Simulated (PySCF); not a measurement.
# C3H7AlO: core binding energies at several levels of theory, part 3 of 4

PySCF 2.14.0. Atoms count from 0. Earlier steps stand in the parts before.

## 7. Core holes by ΔSCF: HF, X2C

Job settings and geometry (Å):

```
{"job": {"kind": "xps", "xc": "HF"}, "charge": 0, "multiplicity": 1}
C     -1.383318    -1.403988    -0.538121
C     -0.503379    -0.405814    -0.382812
C     -0.877254     0.984071     0.030341
O      0.809586    -0.613376    -0.599524
Al     2.348206     0.131177    -0.633643
H     -1.045120    -2.395929    -0.842317
H     -2.446641    -1.239180    -0.362903
H     -0.572534     1.713999    -0.738776
H     -1.958339     1.081041     0.191570
H     -0.358178     1.266971     0.961776
H      3.545346    -0.832103    -0.991200
H      2.481251     1.678837    -0.319385
```

Level: delta-SCF UKS HF, pcX-2 on the ionised atom, pcseg-1 elsewhere, spin-free X2C.

Output:

```text
ground state, core basis on atom 0 (C), 140 functions
  cycle   1  E = -434.82981980  |g| = 5.76e-01
  cycle   2  E = -434.89906870  |g| = 3.32e-01
  cycle   3  E = -434.92035099  |g| = 6.89e-02
  cycle   4  E = -434.92187538  |g| = 1.31e-02
  cycle   5  E = -434.92193303  |g| = 5.26e-03
  cycle   6  E = -434.92194148  |g| = 1.04e-03
  cycle   7  E = -434.92194243  |g| = 4.05e-04
  E(ground) = -434.92194243 Eh
hole in C 1s of atom 0
  cycle   1  E = -423.71945432  |g| = 1.49e+00
  cycle   2  E = -424.06460514  |g| = 8.29e-01
  cycle   3  E = -424.28859600  |g| = 1.17e-01
  cycle   4  E = -424.29509088  |g| = 4.02e-02
  cycle   5  E = -424.29615748  |g| = 2.00e-02
  cycle   6  E = -424.29698147  |g| = 1.15e-02
  cycle   7  E = -424.29729643  |g| = 7.02e-03
  cycle   8  E = -424.29748431  |g| = 4.26e-03
  cycle   9  E = -424.29757068  |g| = 1.40e-03
  cycle  10  E = -424.29757921  |g| = 6.30e-04
  cycle  11  E = -424.29758035  |g| = 2.97e-04
  E(ion) = -424.29758035 Eh   <S^2> = 0.8167   hole on atom = 1.000   binding energy = 289.104 eV
ground state, core basis on atom 1 (C), 140 functions
  cycle   1  E = -434.92680289  |g| = 3.18e-02
  cycle   2  E = -434.92693841  |g| = 8.06e-03
  cycle   3  E = -434.92695209  |g| = 4.13e-03
  cycle   4  E = -434.92695607  |g| = 4.65e-04
  E(ground) = -434.92695607 Eh
hole in C 1s of atom 1
  cycle   1  E = -423.62942921  |g| = 1.50e+00
  cycle   2  E = -423.89374462  |g| = 9.52e-01
  cycle   3  E = -424.18763347  |g| = 1.49e-01
  cycle   4  E = -424.19857141  |g| = 4.16e-02
  cycle   5  E = -424.20038432  |g| = 2.68e-02
  cycle   6  E = -424.20251382  |g| = 2.29e-02
  cycle   7  E = -424.20503099  |g| = 2.12e-02
  cycle   8  E = -424.20848947  |g| = 1.79e-02
  cycle   9  E = -424.21178071  |g| = 6.58e-03
  cycle  10  E = -424.21173904  |g| = 4.07e-03
  cycle  11  E = -424.21182443  |g| = 1.70e-03
  cycle  12  E = -424.21182453  |g| = 1.21e-03
  cycle  13  E = -424.21182963  |g| = 7.57e-04
  cycle  14  E = -424.21183238  |g| = 8.46e-05
  E(ion) = -424.21183238 Eh   <S^2> = 1.1768   hole on atom = 1.000   binding energy = 291.573 eV
ground state, core basis on atom 2 (C), 140 functions
  cycle   1  E = -434.92034524  |g| = 2.54e-02
  cycle   2  E = -434.92042342  |g| = 5.34e-03
  cycle   3  E = -434.92043156  |g| = 2.72e-03
  cycle   4  E = -434.92043344  |g| = 5.71e-04
  cycle   5  E = -434.92043364  |g| = 3.10e-04
  E(ground) = -434.92043364 Eh
hole in C 1s of atom 2
  cycle   1  E = -423.68435186  |g| = 1.49e+00
  cycle   2  E = -424.04754018  |g| = 7.39e-01
  cycle   3  E = -424.22594002  |g| = 1.07e-01
  cycle   4  E = -424.23073978  |g| = 2.91e-02
  cycle   5  E = -424.23131493  |g| = 1.60e-02
  cycle   6  E = -424.23177791  |g| = 8.61e-03
  cycle   7  E = -424.23196247  |g| = 3.76e-03
  cycle   8  E = -424.23199890  |g| = 2.33e-03
  cycle   9  E = -424.23201566  |g| = 2.05e-03
  cycle  10  E = -424.23202906  |g| = 2.03e-03
[... 5 cycles left out ...]
  cycle  16  E = -424.23035050  |g| = 2.51e-02
  cycle  17  E = -424.23127202  |g| = 3.24e-03
  cycle  18  E = -424.23239259  |g| = 1.83e-03
  cycle  19  E = -424.23246189  |g| = 3.94e-03
  cycle  20  E = -424.23211509  |g| = 5.59e-03
  cycle  21  E = -424.23243036  |g| = 2.07e-03
  cycle  22  E = -424.23255135  |g| = 1.50e-03
  cycle  23  E = -424.23251734  |g| = 1.69e-03
  cycle  24  E = -424.23256340  |g| = 3.78e-04
  cycle  25  E = -424.23256503  |g| = 1.83e-04
  E(ion) = -424.23256503 Eh   <S^2> = 0.8740   hole on atom = 1.000   binding energy = 290.832 eV
ground state, core basis on atom 3 (O), 140 functions
  cycle   1  E = -434.95495982  |g| = 4.00e-02
  cycle   2  E = -434.95514826  |g| = 9.27e-03
  cycle   3  E = -434.95516138  |g| = 5.63e-03
  cycle   4  E = -434.95516672  |g| = 5.33e-04
  cycle   5  E = -434.95516685  |g| = 2.01e-04
  E(ground) = -434.95516685 Eh
hole in O 1s of atom 3
  cycle   1  E = -414.39091034  |g| = 2.21e+00
  cycle   2  E = -414.91462478  |g| = 1.18e+00
  cycle   3  E = -415.21589186  |g| = 1.07e-01
  cycle   4  E = -415.21954571  |g| = 2.66e-02
  cycle   5  E = -415.21995468  |g| = 1.30e-02
  cycle   6  E = -415.22013474  |g| = 5.30e-03
  cycle   7  E = -415.22016494  |g| = 1.72e-03
  cycle   8  E = -415.22017022  |g| = 1.04e-03
  cycle   9  E = -415.22017384  |g| = 9.58e-04
  cycle  10  E = -415.22017754  |g| = 9.53e-04
[... 30 cycles left out ...]
  cycle  41  E = -415.21955366  |g| = 5.52e-03
  cycle  42  E = -415.21486845  |g| = 2.74e-02
  cycle  43  E = -415.21936891  |g| = 6.20e-03
  cycle  44  E = -415.21999520  |g| = 1.46e-03
  cycle  45  E = -415.22019790  |g| = 2.10e-03
  cycle  46  E = -415.22005690  |g| = 1.50e-03
  cycle  47  E = -415.22003729  |g| = 1.68e-03
  cycle  48  E = -415.22001780  |g| = 1.74e-03
  cycle  49  E = -415.21999085  |g| = 1.79e-03
  cycle  50  E = -415.22000064  |g| = 1.81e-03
hole again with damping 0.5
  cycle   1  E = -414.39091034  |g| = 2.21e+00
  cycle   2  E = -414.91462478  |g| = 1.18e+00
  cycle   3  E = -415.20480329  |g| = 2.44e-01
  cycle   4  E = -415.21831765  |g| = 6.19e-02
  cycle   5  E = -415.21936338  |g| = 3.03e-02
  cycle   6  E = -415.21991264  |g| = 1.49e-02
  cycle   7  E = -415.22010158  |g| = 7.09e-03
  cycle   8  E = -415.22016543  |g| = 1.62e-03
  cycle   9  E = -415.22017052  |g| = 1.12e-03
  cycle  10  E = -415.22017321  |g| = 9.64e-04
[... 60 cycles left out ...]
  cycle  71  E = -415.22003343  |g| = 1.82e-03
  cycle  72  E = -415.22003387  |g| = 1.79e-03
  cycle  73  E = -415.22021104  |g| = 2.31e-03
  cycle  74  E = -415.22031634  |g| = 2.95e-03
  cycle  75  E = -415.22008587  |g| = 9.59e-04
  cycle  76  E = -415.22012758  |g| = 1.33e-03
  cycle  77  E = -415.22024099  |g| = 1.58e-03
  cycle  78  E = -415.21994829  |g| = 1.12e-03
  cycle  79  E = -415.22036913  |g| = 4.87e-03
  cycle  80  E = -415.21983032  |g| = 2.25e-03
hole again, all orbitals by overlap
  cycle   1  E = -414.39091034  |g| = 2.21e+00
  cycle   2  E = -414.91462478  |g| = 1.18e+00
  cycle   3  E = -415.20480329  |g| = 2.44e-01
  cycle   4  E = -415.21831765  |g| = 6.19e-02
  cycle   5  E = -415.21936338  |g| = 3.03e-02
  cycle   6  E = -415.21991264  |g| = 1.49e-02
  cycle   7  E = -415.22010158  |g| = 7.09e-03
  cycle   8  E = -415.22016543  |g| = 1.62e-03
  cycle   9  E = -415.22017052  |g| = 1.12e-03
  cycle  10  E = -415.22017321  |g| = 9.64e-04
[... 60 cycles left out ...]
  cycle  71  E = -415.22003343  |g| = 1.82e-03
  cycle  72  E = -415.22003387  |g| = 1.79e-03
  cycle  73  E = -415.22021104  |g| = 2.31e-03
  cycle  74  E = -415.22031634  |g| = 2.95e-03
  cycle  75  E = -415.22008587  |g| = 9.59e-04
  cycle  76  E = -415.22012758  |g| = 1.33e-03
  cycle  77  E = -415.22024099  |g| = 1.58e-03
  cycle  78  E = -415.21994829  |g| = 1.12e-03
  cycle  79  E = -415.22036913  |g| = 4.87e-03
  cycle  80  E = -415.21983032  |g| = 2.25e-03
  E(ion) = -415.21983032 Eh   <S^2> = 0.7805   hole on atom = 1.000   binding energy = 537.026 eV
ground state, core basis on atom 4 (Al), 151 functions
  cycle   1  E = -434.96849515  |g| = 7.33e-02
  cycle   2  E = -434.96882664  |g| = 2.83e-02
  cycle   3  E = -434.96894595  |g| = 1.05e-02
  cycle   4  E = -434.96896709  |g| = 6.50e-04
  cycle   5  E = -434.96896727  |g| = 2.55e-04
  E(ground) = -434.96896727 Eh
hole in Al 1s of atom 4
  cycle   1  E = -376.36144509  |g| = 3.95e+00
  cycle   2  E = -377.25977045  |g| = 9.51e-01
  cycle   3  E = -377.33669866  |g| = 8.84e-02
  cycle   4  E = -377.33874673  |g| = 4.28e-02
  cycle   5  E = -377.33953044  |g| = 8.49e-03
  cycle   6  E = -377.33959197  |g| = 3.70e-03
  cycle   7  E = -377.33961289  |g| = 1.91e-03
  cycle   8  E = -377.33962551  |g| = 1.27e-03
  cycle   9  E = -377.33963282  |g| = 1.11e-03
  cycle  10  E = -377.33964003  |g| = 1.04e-03
[... 18 cycles left out ...]
  cycle  29  E = -377.33987392  |g| = 6.70e-03
  cycle  30  E = -377.33984246  |g| = 7.08e-03
  cycle  31  E = -377.33991452  |g| = 4.26e-03
  cycle  32  E = -377.33992398  |g| = 2.61e-03
  cycle  33  E = -377.33992630  |g| = 2.57e-03
  cycle  34  E = -377.33987749  |g| = 8.68e-04
  cycle  35  E = -377.33993123  |g| = 6.30e-04
  cycle  36  E = -377.33989096  |g| = 1.45e-03
  cycle  37  E = -377.33992501  |g| = 7.01e-04
  cycle  38  E = -377.33993428  |g| = 1.96e-04
  E(ion) = -377.33993428 Eh   <S^2> = 0.8353   hole on atom = 1.000   binding energy = 1568.166 eV
hole in Al 2p of atom 4
  cycle   1  E = -431.75344278  |g| = 1.05e+00
  cycle   2  E = -431.99544235  |g| = 3.17e-01
  cycle   3  E = -432.00937636  |g| = 3.63e-02
  cycle   4  E = -432.01004591  |g| = 2.08e-02
  cycle   5  E = -432.01030009  |g| = 7.06e-03
  cycle   6  E = -432.01040032  |g| = 5.02e-03
  cycle   7  E = -432.01048093  |g| = 4.05e-03
  cycle   8  E = -432.01058894  |g| = 3.45e-03
  cycle   9  E = -432.01066658  |g| = 3.26e-03
  cycle  10  E = -432.01073638  |g| = 3.21e-03
  cycle  11  E = -432.01078200  |g| = 3.20e-03
  cycle  12  E = -432.01084252  |g| = 3.19e-03
  cycle  13  E = -432.01127661  |g| = 2.65e-03
  cycle  14  E = -432.01146567  |g| = 3.22e-03
  cycle  15  E = -432.01096672  |g| = 3.41e-03
  cycle  16  E = -432.01146888  |g| = 1.66e-03
  cycle  17  E = -432.01154034  |g| = 3.06e-04
  cycle  18  E = -432.01153817  |g| = 4.53e-04
  E(ion) = -432.01153817 Eh   <S^2> = 0.9081   hole on atom = 1.003   binding energy = 80.476 eV
  2p3/2 = 80.293 eV   2p1/2 = 80.696 eV
```

Wall time 73 s (1 thread of Arm Neoverse V1, shared host); peak memory 0.55 GiB.

Diagnosis: The run did not converge. Numbers from the part that failed are no properties of the molecule.

## 8. Core holes by ΔSCF: SCAN, X2C

The job, as its differences from that of step 7:

```diff
@@ -1,2 +1,2 @@
-{"job": {"kind": "xps", "xc": "HF"}, "charge": 0, "multiplicity": 1}
+{"job": {"kind": "xps", "basis": "pcX-1"}, "charge": 0, "multiplicity": 1}
 C     -1.383318    -1.403988    -0.538121
```

Method: delta-SCF UKS SCAN, pcX-1 on the ionised atom, pcseg-1 elsewhere, spin-free X2C.

Output:

```text
ground state, core basis on atom 0 (C), 119 functions
  cycle   1  E = -436.41660971  |g| = 7.33e-01
  cycle   2  E = -435.93876538  |g| = 1.59e+00
  cycle   3  E = -436.52288953  |g| = 2.27e-01
  cycle   4  E = -436.53285181  |g| = 1.04e-01
  cycle   5  E = -436.53493879  |g| = 5.59e-02
  cycle   6  E = -436.53583523  |g| = 1.23e-02
  cycle   7  E = -436.53587768  |g| = 2.47e-03
  cycle   8  E = -436.53587786  |g| = 1.29e-03
  cycle   9  E = -436.53587911  |g| = 1.21e-04
  E(ground) = -436.57538934 Eh
hole in C 1s of atom 0
  cycle   1  E = -425.32162743  |g| = 1.50e+00
  cycle   2  E = -424.67033569  |g| = 1.79e+00
  cycle   3  E = -425.80228483  |g| = 4.86e-01
  cycle   4  E = -425.83580001  |g| = 4.02e-01
  cycle   5  E = -425.89867182  |g| = 6.76e-02
  cycle   6  E = -425.90025860  |g| = 2.73e-02
  cycle   7  E = -425.90066181  |g| = 5.34e-03
  cycle   8  E = -425.90068054  |g| = 3.28e-03
  cycle   9  E = -425.90068859  |g| = 1.19e-03
  cycle  10  E = -425.90068893  |g| = 5.07e-04
  cycle  11  E = -425.90068975  |g| = 1.09e-04
  E(ion) = -425.94006289 Eh   <S^2> = 0.7750   hole on atom = 1.000   binding energy = 289.402 eV
ground state, core basis on atom 1 (C), 119 functions
  cycle   1  E = -436.53551599  |g| = 5.34e-02
  cycle   2  E = -436.53281671  |g| = 1.11e-01
  cycle   3  E = -436.53616514  |g| = 1.03e-02
  cycle   4  E = -436.53618254  |g| = 7.17e-03
  cycle   5  E = -436.53619054  |g| = 1.48e-03
  cycle   6  E = -436.53619125  |g| = 2.95e-04
  E(ground) = -436.57569181 Eh
hole in C 1s of atom 1
  cycle   1  E = -425.23412254  |g| = 1.51e+00
  cycle   2  E = -422.56425037  |g| = 2.41e+00
  cycle   3  E = -425.43375927  |g| = 6.92e-01
  cycle   4  E = -425.69699570  |g| = 4.55e-01
  cycle   5  E = -425.77480737  |g| = 2.34e-01
  cycle   6  E = -425.79677094  |g| = 1.28e-01
  cycle   7  E = -425.80386120  |g| = 2.10e-02
  cycle   8  E = -425.80436858  |g| = 1.15e-02
  cycle   9  E = -425.80471282  |g| = 8.65e-03
  cycle  10  E = -425.80495521  |g| = 5.70e-03
  cycle  11  E = -425.80505231  |g| = 2.07e-03
  cycle  12  E = -425.80506467  |g| = 7.92e-04
  cycle  13  E = -425.80506714  |g| = 2.67e-04
  E(ion) = -425.84395779 Eh   <S^2> = 0.8728   hole on atom = 1.000   binding energy = 292.025 eV
ground state, core basis on atom 2 (C), 119 functions
  cycle   1  E = -436.53522191  |g| = 4.26e-02
  cycle   2  E = -436.53463403  |g| = 6.25e-02
  cycle   3  E = -436.53556105  |g| = 1.47e-02
  cycle   4  E = -436.53561331  |g| = 5.39e-03
  cycle   5  E = -436.53562044  |g| = 1.27e-03
  cycle   6  E = -436.53562029  |g| = 2.41e-04
  E(ground) = -436.57476335 Eh
hole in C 1s of atom 2
  cycle   1  E = -425.29111679  |g| = 1.50e+00
  cycle   2  E = -424.62630798  |g| = 1.79e+00
  cycle   3  E = -425.75415448  |g| = 4.41e-01
  cycle   4  E = -425.78554456  |g| = 3.31e-01
  cycle   5  E = -425.84257799  |g| = 6.58e-02
  cycle   6  E = -425.84358295  |g| = 5.17e-02
  cycle   7  E = -425.84471160  |g| = 5.85e-03
  cycle   8  E = -425.84473241  |g| = 3.79e-03
  cycle   9  E = -425.84474507  |g| = 1.50e-03
  cycle  10  E = -425.84475165  |g| = 1.06e-03
  cycle  11  E = -425.84475643  |g| = 8.39e-04
  cycle  12  E = -425.84476209  |g| = 6.73e-04
  cycle  13  E = -425.84477006  |g| = 2.69e-04
  E(ion) = -425.88377362 Eh   <S^2> = 0.7708   hole on atom = 1.000   binding energy = 290.917 eV
ground state, core basis on atom 3 (O), 119 functions
  cycle   1  E = -436.53890042  |g| = 4.11e-02
  cycle   2  E = -436.53848890  |g| = 5.67e-02
  cycle   3  E = -436.53916090  |g| = 1.59e-02
  cycle   4  E = -436.53920184  |g| = 6.91e-03
  cycle   5  E = -436.53921394  |g| = 1.17e-03
  cycle   6  E = -436.53921463  |g| = 2.15e-04
  E(ground) = -436.57552712 Eh
hole in O 1s of atom 3
  cycle   1  E = -415.94040706  |g| = 2.23e+00
  cycle   2  E = -415.31058451  |g| = 2.26e+00
  cycle   3  E = -416.59571785  |g| = 5.99e-01
  cycle   4  E = -416.61963436  |g| = 5.10e-01
  cycle   5  E = -416.76559986  |g| = 6.25e-02
  cycle   6  E = -416.76704994  |g| = 2.53e-02
  cycle   7  E = -416.76739271  |g| = 5.02e-03
  cycle   8  E = -416.76740764  |g| = 1.59e-03
  cycle   9  E = -416.76741158  |g| = 1.10e-03
  cycle  10  E = -416.76741287  |g| = 8.43e-04
  cycle  11  E = -416.76741753  |g| = 6.84e-04
  cycle  12  E = -416.76742504  |g| = 3.73e-04
  E(ion) = -416.80575112 Eh   <S^2> = 0.7633   hole on atom = 1.000   binding energy = 537.963 eV
ground state, core basis on atom 4 (Al), 131 functions
  cycle   1  E = -436.61223766  |g| = 1.59e-01
  cycle   2  E = -436.61184739  |g| = 7.25e-02
  cycle   3  E = -436.61138309  |g| = 7.95e-02
  cycle   4  E = -436.61255092  |g| = 1.56e-02
  cycle   5  E = -436.61258801  |g| = 5.81e-03
  cycle   6  E = -436.61259786  |g| = 3.49e-04
  E(ground) = -436.61512498 Eh
hole in Al 1s of atom 4
  cycle   1  E = -378.00970577  |g| = 3.97e+00
  cycle   2  E = -377.40138548  |g| = 2.19e+00
  cycle   3  E = -375.56084931  |g| = 1.80e+00
  cycle   4  E = -378.88127438  |g| = 4.37e-01
  cycle   5  E = -378.97274651  |g| = 2.56e-01
  cycle   6  E = -378.99134444  |g| = 1.86e-01
  cycle   7  E = -379.00712497  |g| = 3.14e-02
  cycle   8  E = -379.00791979  |g| = 8.25e-03
  cycle   9  E = -379.00797595  |g| = 4.32e-03
  cycle  10  E = -379.00799265  |g| = 2.95e-03
  cycle  11  E = -379.00801158  |g| = 2.32e-03
  cycle  12  E = -379.00803118  |g| = 2.05e-03
  cycle  13  E = -379.00807842  |g| = 2.00e-03
  cycle  14  E = -379.00812594  |g| = 1.54e-03
  cycle  15  E = -379.00814258  |g| = 1.55e-03
  cycle  16  E = -379.00817400  |g| = 1.83e-03
  cycle  17  E = -379.00816944  |g| = 1.17e-03
  cycle  18  E = -379.00818435  |g| = 1.33e-03
  cycle  19  E = -379.00819108  |g| = 1.42e-03
  cycle  20  E = -379.00819320  |g| = 7.24e-04
  cycle  21  E = -379.00819337  |g| = 2.03e-04
  E(ion) = -379.01412731 Eh   <S^2> = 0.8311   hole on atom = 1.000   binding energy = 1567.403 eV
hole in Al 2p of atom 4
  cycle   1  E = -433.34329698  |g| = 1.06e+00
  cycle   2  E = -432.50567894  |g| = 1.26e+00
  cycle   3  E = -433.30792623  |g| = 6.81e-01
  cycle   4  E = -433.59260094  |g| = 1.62e-01
  cycle   5  E = -433.59888880  |g| = 2.07e-01
  cycle   6  E = -433.61533397  |g| = 7.50e-02
  cycle   7  E = -433.62000316  |g| = 1.80e-02
  cycle   8  E = -433.62038659  |g| = 1.24e-02
  cycle   9  E = -433.62054280  |g| = 1.18e-02
  cycle  10  E = -433.62080652  |g| = 6.41e-03
  cycle  11  E = -433.62095771  |g| = 4.17e-03
  cycle  12  E = -433.62100765  |g| = 1.66e-03
  cycle  13  E = -433.62101477  |g| = 8.68e-04
  cycle  14  E = -433.62101577  |g| = 2.45e-04
  E(ion) = -433.62942025 Eh   <S^2> = 0.9150   hole on atom = 1.004   binding energy = 81.245 eV
  2p3/2 = 80.794 eV   2p1/2 = 81.353 eV
```

Wall time 34 s (1 thread of Arm Neoverse V1, shared host); peak memory 0.55 GiB.

The holes in one table. −ε is the ground-state orbital energy:

```tsv
hole	stands for	environment	ΔSCF (eV; 2p as the shell's mean)	−ε (eV)	⟨S²⟩
C1s on C0	C0	β carbon of an enol-ether or enamine type C=C	289.40	272.8	0.775
C1s on C1	C1	alkene carbon bearing oxygen	292.03 (doubtful)	275.2	0.873
C1s on C2	C2	allylic methyl carbon	290.92	273.6	0.771
O1s on O3	O3	oxygen bonded to C, Al	537.96	516.5	0.763
Al1s on Al4	Al4	aluminium bonded to O, 2 H	1567.40	1518.6	0.831
Al2p on Al4	Al4	aluminium bonded to O, 2 H	80.98 (doubtful)	71.2	0.915
```

Doubtful: the ion did not converge, its hole moved, or its ⟨S²⟩ is well above 0.75. Rows just under that mark are hardly safer.

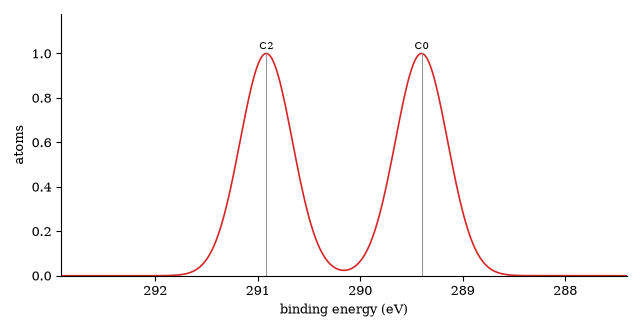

The C1s photoelectron lines, weighted by the number of atoms. Only 2 of the 3 C atoms are covered by sound results. Lines are broadened to a width of 0.60 eV (Gaussian).

(Part 3 of 4 ends here.)
